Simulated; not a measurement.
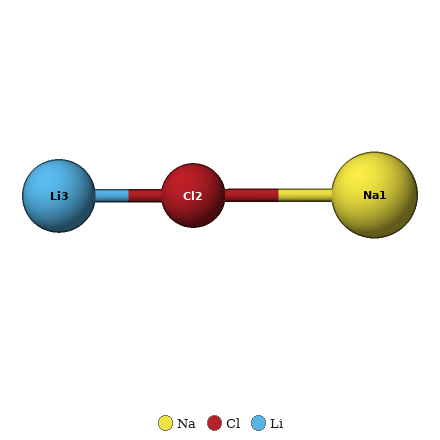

The system is Na + ClLi, spin multiplicity 2; the picture shows the reference structure. The first coordinate is: distance Na1–Cl2; the second: distance Cl2–Li3. Nothing is relaxed (the angle Na1–Cl2–Li3 is fixed at 180 degrees). Grid: 16 × 16 points. Points are written as (first, second). All energies are given in eV relative to Na far from the relaxed ClLi (each part in its own basis). Energies and slopes of some neighbouring points disagree (a jump in structure or state, or too coarse a mesh). The calculation used UHF-MP2, frozen core/def2-TZVPD.

Its coordinates:

```yaml
atoms:
  - { symbol: Na, position_ang: [-2.7190, 0.0000, 0.0000] }
  - { symbol: Cl, position_ang: [0.0000, 0.0000, 0.0000] }
  - { symbol: Li, position_ang: [2.0150, 0.0000, 0.0000] }
```

Range: distance Na1–Cl2 from 2.144 to 4.544 Å; distance Cl2–Li3 from 1.840 to 4.240 Å.

**What landscape does the calculation give?**

The lowest grid point is at (2.719 Å, 2.015 Å), −0.26 eV from Na far from the relaxed ClLi (each part in its own basis). The highest grid point, (4.544 Å, 4.240 Å), lies 3.00 eV above the lowest.

```tsv
distance Cl2–Li3 ↓, distance Na1–Cl2 →	2.215	2.440	2.719	3.035	3.379	3.748	4.137	4.544
4.034	0.56	0.46	0.69	1.09	1.54	1.98	2.37	2.70
3.636	0.50	0.40	0.63	1.02	1.46	1.88	2.13	2.19
3.257	0.42	0.32	0.53	0.91	1.33	1.55	1.63	1.68
2.900	0.31	0.19	0.39	0.75	0.92	1.01	1.08	1.13
2.569	0.17	0.05	0.22	0.30	0.39	0.47	0.52	0.56
2.270	0.08	−0.07	−0.15	−0.11	−0.04	0.02	0.07	0.10
2.015	0.11	−0.17	−0.26	−0.23	−0.18	−0.13	−0.09	−0.06
1.840	0.42	0.10	0.00	0.02	0.06	0.11	0.14	0.17
```

The table holds every second grid line.

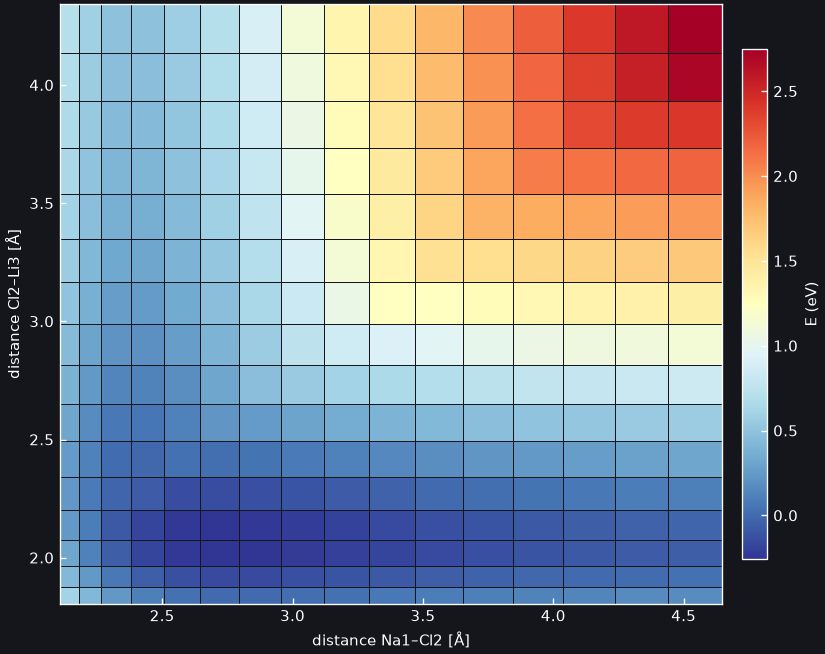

Drawn: one coloured cell a grid point.

The whole map (256 points run) took 40 min on 1 thread of Arm Neoverse N1 (shared host).
